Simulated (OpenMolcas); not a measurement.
# A workflow on C5H8O2 (acetylacetone (keto form)), part 2 of 3

OpenMolcas 26.06. Earlier steps stand in the parts before.

## (5) An energy scan at SC-NEVPT2(2,2)/ANO-R1 (sfX2C, RICD fitting, pt2 variant SC-NEVPT2) (run 4)

File step4.input:

```
>>> COPY $CurrDir/step2.RasOrb $Project.RasOrb
>>> ForEach K in (1, 2, 3, 4, 5, 6, 7, 8, 9)

&GATEWAY
  Coord=$CurrDir/point$K.xyz
  Basis=ANO-R1
  Group=NoSym
  RICD

&SEWARD

&RASSCF
  FileOrb=$Project.RasOrb
  Spin=1
  Nactel=2 0 0
  Inactive=26
  Ras2=2
  OrbListing=Nothing
  OrbAppear=Compact

&CASPT2
  SC-NEVPT2
  Frozen=7
>>> EndDo
```

Run with:

```bash
$ export MOLCAS_MEM=1860
$ pymolcas step4.input > step4.log
```

What it wrote:

```text
--- Start Module: gateway ---

                                              &GATEWAY

                       available to each process: 1.9 GB of memory, 1 thread

++    Symmetry information:
      ---------------------

                    Character Table for C1

                             E
                    a        1  x, y, xy, Rz, z, xz, Ry, yz, Rx, I
--

++    Basis set information:
      ----------------------

      Basis set label: C.ANO-R...3S2P1D.

      Electronic valence basis set:
      ------------------
      Associated Effective Charge   6.000000 au
      Associated Actual Charge      6.000000 au
      Nuclear Model: Finite nucleus - Gaussian distribution
        Gaussian exponent, Xi/bohr**(-2):  6.80775E+08

      Shell  nPrim  nBasis  Cartesian Spherical Contaminant
         s      12       3        X
         p       7       2        X
         d       3       1                 X

      Basis set label: O.ANO-R...3S2P1D.

      Electronic valence basis set:
      ------------------
      Associated Effective Charge   8.000000 au
      Associated Actual Charge      8.000000 au
      Nuclear Model: Finite nucleus - Gaussian distribution
        Gaussian exponent, Xi/bohr**(-2):  5.86314E+08

      Shell  nPrim  nBasis  Cartesian Spherical Contaminant
         s      13       3        X
         p       8       2        X
         d       4       1                 X

      Basis set label: C.ANO-R...3S2P1D.

      Electronic valence basis set:
      ------------------
      Associated Effective Charge   6.000000 au
      Associated Actual Charge      6.000000 au
      Nuclear Model: Finite nucleus - Gaussian distribution
        Gaussian exponent, Xi/bohr**(-2):  6.80775E+08

      Shell  nPrim  nBasis  Cartesian Spherical Contaminant
         s      12       3        X
         p       7       2        X
         d       3       1                 X

      Basis set label: O.ANO-R...3S2P1D.

      Electronic valence basis set:
      ------------------
      Associated Effective Charge   8.000000 au
      Associated Actual Charge      8.000000 au
      Nuclear Model: Finite nucleus - Gaussian distribution
        Gaussian exponent, Xi/bohr**(-2):  5.86314E+08

      Shell  nPrim  nBasis  Cartesian Spherical Contaminant
         s      13       3        X
         p       8       2        X
         d       4       1                 X

      Basis set label: H.ANO-R...2S1P.

      Electronic valence basis set:
      ------------------
      Associated Effective Charge   1.000000 au
      Associated Actual Charge      1.000000 au
      Nuclear Model: Finite nucleus - Gaussian distribution
        Gaussian exponent, Xi/bohr**(-2):  2.12482E+09

      Shell  nPrim  nBasis  Cartesian Spherical Contaminant
         s       7       2        X
         p       4       1        X
--

++    Molecular structure info:
      -------------------------

                    ************************************************
                    **** Cartesian Coordinates / bohr, angstrom ****
                    ************************************************

     Center  Label                x              y              z                     x              y              z
        1      C1              -2.302508       2.841205      -2.333774             -1.218435       1.503501      -1.234980
        2      C2              -0.035291       1.153245      -2.174527             -0.018675       0.610271      -1.150710
        3      O3               2.015705       1.732427      -2.975090              1.066665       0.916761      -1.574350
[... 11 lines of this table left out ...]
       15      H15              3.284977      -3.264084       2.657862              1.738335      -1.727279       1.406480

                    ***************************************
                    *    InterNuclear Distances / bohr    *
                    ***************************************

               1 C1            2 C2            3 O3            4 C4            5 C5            6 C6
    1 C1       0.000000
    2 C2       2.831050        0.000000
    3 O3       4.504180        2.276606        0.000000
    4 C4       4.837969        2.878530        4.491019        0.000000
[... 10 lines of this table left out ...]
   15 H15      9.664936        7.340910        7.635858        5.438810        4.019038        2.068015

               7 O7            8 H8            9 H9           10 H10          11 H11          12 H12
    7 O7       0.000000
    8 H8       7.930984        0.000000
    9 H9       7.629712        3.205759        0.000000
   10 H10      5.286464        3.227854        3.317828        0.000000
[... 4 lines of this table left out ...]
   15 H15      5.754112       10.872057       10.748142        9.535279        6.869799        4.931311

              13 H13          14 H14          15 H15
   13 H13      0.000000
   14 H14      3.395449        0.000000
   15 H15      3.371938        3.317897        0.000000

                    *******************************************
                    *    InterNuclear Distances / angstrom    *
                    *******************************************

               1 C1            2 C2            3 O3            4 C4            5 C5            6 C6
    1 C1       0.000000
    2 C2       1.498127        0.000000
    3 O3       2.383510        1.204728        0.000000
    4 C4       2.560143        1.523253        2.376545        0.000000
[... 10 lines of this table left out ...]
   15 H15      5.114464        3.884642        4.040722        2.878095        2.126783        1.094346

[... 189 lines left out ...]
      Convergence after  9 iterations
[... 12 lines left out ...]
      conf/sym  11     Coeff  Weight
[... 14 lines left out ...]
      RASSCF energy for state  1                   -344.01995985
[... 47 lines left out ...]
      Dipole Moment (debye):
[... 117 lines left out ...]
      Imaginary shift                            0.00
[... 38 lines left out ...]
      Total energy:            -345.0737573894
[... 13 lines left out ...]
      Total energy:            -345.0737233549
[... 344 lines left out ...]
                                         RASSCF iterations: Energy and convergence statistics
[... 21 lines left out ...]
      energy=    -344.031447
[... 11 lines left out ...]
++    Final optimization conditions:
[... 17 lines left out ...]
      Von Neumann Entropy (Root   1) =  0.06978
[... 105 lines left out ...]
 ###    WARNING: User changed nr of frozen orbitals.                         ###
[... 81 lines left out ...]
      Reference energy:        -344.0314471167
[... 13 lines left out ...]
      Reference energy:        -344.0314471167
[... 278 lines left out ...]
      Nuclear repulsion energy =  297.65000628
[... 89 lines left out ...]
      printout of CI-coefficients larger than  0.05 for root  1
[... 9 lines left out ...]
      *                                                    Final results                                                     *
[... 19 lines left out ...]
::    RASSCF root number  1 Total energy:   -344.02701402
[... 94 lines left out ...]
      Spin density orbitals for root   1 are written to the SPDORB.1 file
[... 91 lines left out ...]
  FINAL PC-NEVPT2 RESULT:
[... 13 lines left out ...]
  FINAL SC-NEVPT2 RESULT:
[... 20 lines left out ...]
::    SC-NEVPT2 Root  1     Total energy:   -345.08002832
[... 346 lines left out ...]
      Note: transformation to natural orbitals
[... 8 lines left out ...]
      Natural orbitals and occupation numbers for root  1
[... 20 lines left out ...]
      Final state energy(ies):
[... 96 lines left out ...]
      Natural orbitals for root   1 are written to the RASORB.1 file
[... 76 lines left out ...]
 Compute H0 matrices for state    1
[... 22 lines left out ...]
      Reference weight:           0.74669
[... 13 lines left out ...]
      Reference weight:           0.74674
[... 28 lines left out ...]
      Total energy:            -345.0215511604
[... 341 lines left out ...]
                                         RASSCF iterations: Energy and convergence statistics
[... 21 lines left out ...]
      energy=    -343.930211
[... 11 lines left out ...]
++    Final optimization conditions:
[... 17 lines left out ...]
      Von Neumann Entropy (Root   1) =  0.37809
[... 105 lines left out ...]
 ###    WARNING: User changed nr of frozen orbitals.                         ###
[... 81 lines left out ...]
      Reference energy:        -343.9302114621
[... 13 lines left out ...]
      Reference energy:        -343.9302114621
[... 275 lines left out ...]
      Nuclear repulsion energy =  295.00477025
[... 89 lines left out ...]
      printout of CI-coefficients larger than  0.05 for root  1
[... 9 lines left out ...]
      *                                                    Final results                                                     *
[... 19 lines left out ...]
::    RASSCF root number  1 Total energy:   -343.89576322
[... 94 lines left out ...]
      Spin density orbitals for root   1 are written to the SPDORB.1 file
[... 91 lines left out ...]
  FINAL PC-NEVPT2 RESULT:
[... 13 lines left out ...]
  FINAL SC-NEVPT2 RESULT:
[... 20 lines left out ...]
::    SC-NEVPT2 Root  1     Total energy:   -344.94079855
[... 343 lines left out ...]
      Note: transformation to natural orbitals
[... 8 lines left out ...]
      Natural orbitals and occupation numbers for root  1
[... 20 lines left out ...]
      Final state energy(ies):
[... 96 lines left out ...]
      Natural orbitals for root   1 are written to the RASORB.1 file
[... 76 lines left out ...]
 Compute H0 matrices for state    1
[... 22 lines left out ...]
      Reference weight:           0.74776
[... 13 lines left out ...]
      Reference weight:           0.74784
[... 349 lines left out ...]
      Convergence after 10 iterations
[... 12 lines left out ...]
      conf/sym  11     Coeff  Weight
[... 14 lines left out ...]
      RASSCF energy for state  1                   -343.86227111
[... 47 lines left out ...]
      Dipole Moment (debye):
[... 11 lines left out ...]
      LoProp population analysis for root number:  1
      -----------------------------------------------

++    LoProp analysis:
      ----------------

++    Static properties:
      ------------------

      LoProp Charges per center

                   C1       C2       O3       C4       C5       C6       O7       H8       H9       H10
      Nuclear      6.0000   6.0000   8.0000   6.0000   6.0000   6.0000   8.0000   1.0000   1.0000   1.0000
      Electronic  -6.4822  -5.6410  -8.3646  -6.5344  -5.6290  -6.7510  -8.3677  -1.0136  -0.7472  -0.7423

      Total       -0.4822   0.3590  -0.3646  -0.5344   0.3710  -0.7510  -0.3677  -0.0136   0.2528   0.2577

                   H11      H12      H13      H14      H15
      Nuclear      1.0000   1.0000   1.0000   1.0000   1.0000
      Electronic  -0.7501  -0.7473  -0.7411  -0.7418  -0.7467

      Total        0.2499   0.2527   0.2589   0.2582   0.2533
--

      Natural Bond Order analysis for root number:  1

++    Natural Bond Order analysis
      ---------------------------
      Based on LoProp computed density
      -------------------------------------------------------------------------------------
      Atom A       Atom B       Bond Order
        C6           H13            0.776
      -------------------------------------------------------------------------------------
      NBO located      1.553 electrons involved in    1 bonds.
      NBO located      0.998 non-bonded electrons on atom C1
      NBO located      0.997 non-bonded electrons on atom C2
      NBO located      0.999 non-bonded electrons on atom O3
      NBO located      0.998 non-bonded electrons on atom C4
      NBO located      0.997 non-bonded electrons on atom C5
      NBO located      0.989 non-bonded electrons on atom C6
      NBO located      0.999 non-bonded electrons on atom O7
      The remaining   23.534 electrons are to be considered as diffuse
--

--

      Average orbitals are written to the RASORB file
      Natural orbitals for root   1 are written to the RASORB.1 file
      Spin density orbitals for root   1 are written to the SPDORB.1 file

--- Stop Module: rasscf /rc=_RC_ALL_IS_WELL_ ---
--- Module rasscf spent 14 seconds ---

--- Start Module: caspt2 ---

                                              &CASPT2

                       available to each process: 1.9 GB of memory, 1 thread

 ###############################################################################
 ###    WARNING: User changed nr of frozen orbitals.                         ###
 ###############################################################################

++    Wave function specifications:
      -----------------------------

      Number of closed shell electrons          38
      Number of electrons in active shells       2
      Max number of holes in RAS1 space          0
      Max number of electrons in RAS3 space      0
      Number of inactive orbitals               19
      Number of active orbitals                  2
      Number of secondary orbitals             110
      Spin quantum number                      0.0
      State symmetry                             1
      Number of CSFs                             3
      Number of CASSCF root(s) available         1
      NEVPT2 state passed to geometry opt.       1
      A file JOBMIX will be created
      This is a CASSCF or RASSCF reference function
--

++    Orbital specifications:
      -----------------------

      Symmetry species                           1
                                                 a
      Frozen orbitals                            7
      Inactive orbitals                         19
      Active orbitals                            2
      Secondary orbitals                       110
      Deleted orbitals                           0
      Number of basis functions                138
--

++    NEVPT2 specifications:
      ----------------------

      Type of calculation                        SS-NEVPT2
      Internal contraction for energies          partially and strongly contracted
                                                 (PC-NEVPT2 and SC-NEVPT2)
      Denominator threshold for SC-NEVPT2        1.00E-09
      Fock operator                              state-specific
      0th-order Hamiltonian                      DYALL
      IPEA shift                                 0.00
      Real shift                                 0.00
      Imaginary shift                            0.00
      The input orbitals will be transformed to quasi-canonical
--

--------------------------------------------------------------------------------
 Estimated memory requirements:
  POLY3 :                   250070
  RHS:                     2638544
  SIGMA :                  2569900
  PRPCTL:                        0
 Available workspace:    232474326

++ NEVPT2 computation for group   1

********************************************************************************
 Multi-State initialization phase begins for group   1
--------------------------------------------------------------------------------
********************************************************************************
 Compute H0 matrices for state    1
--------------------------------------------------------------------------------
--------------------------------------------------------------------------------
 H0 matrices have been computed.

********************************************************************************
  NEVPT2 EQUATION SOLUTION
--------------------------------------------------------------------------------

  Total nr of NEVPT2 parameters:
   Before reduction:     2767118
   After  reduction:     2739228

 Variance of |WF0>:       3.8111765869
-----------------------------------------------------------------------------------------------------------------------------

  FINAL PC-NEVPT2 RESULT:

      Reference energy:        -343.8622711083
      E2 (Non-variational):      -1.0393822596
      E2 (Variational):          -1.0393822596
      Total energy:            -344.9016533679
      Residual norm:              0.0000000000
      Reference weight:           0.74845

      Contributions to the PC-NEVPT2 correlation energy
      Active & Virtual Only:         -0.0001565770
      One Inactive Excited:          -0.0372600088
      Two Inactive Excited:          -1.0019656739

  FINAL SC-NEVPT2 RESULT:

      Reference energy:        -343.8622711083
      E2 (Non-variational):      -1.0393466619
      E2 (Variational):          -1.0393466619
      Total energy:            -344.9016177701
      Residual norm:              0.0000000000
      Reference weight:           0.74850

      Contributions to the SC-NEVPT2 correlation energy
      Active & Virtual only:         -0.0001566550
      One Inactive Excited:          -0.0372254804
      Two Inactive Excited:          -1.0019645264

   (Skip denominator check etc. with SC-NEVPT2 wavefunction)

   (Skipping property calculation,
    use PROP keyword to activate)
--

  Total SC-NEVPT2 energies:
::    SC-NEVPT2 Root  1     Total energy:   -344.90161777

  A NEW JOBIPH FILE NAMED 'JOBMIX' IS PREPARED.
********************************************************************************
--- Stop Module: caspt2 /rc=_RC_ALL_IS_WELL_ ---
--- Module caspt2 spent 3 seconds ---

>>> END FOREACH

.##################.
.# Happy landing! #.
.##################.

    Timing: Wall=245.61 User=230.65 System=12.96
```

Run time: 4.1 min. Hardware: 1 thread of AMD EPYC 7R43 (Zen 3), shared host; peak memory 0.16 GiB.

The scan, from its lowest point:

```csv
H8–C1 (Å),energy (kJ/mol)
0.979,29.3
1.088,0.0
1.197,12.7
1.360,69.1
1.578,166.2
1.850,279.2
2.176,378.2
2.612,448.9
3.265,481.1
```

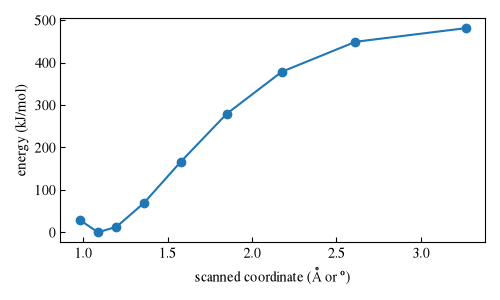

Energy along the scan.

[end of part 2 of 3]
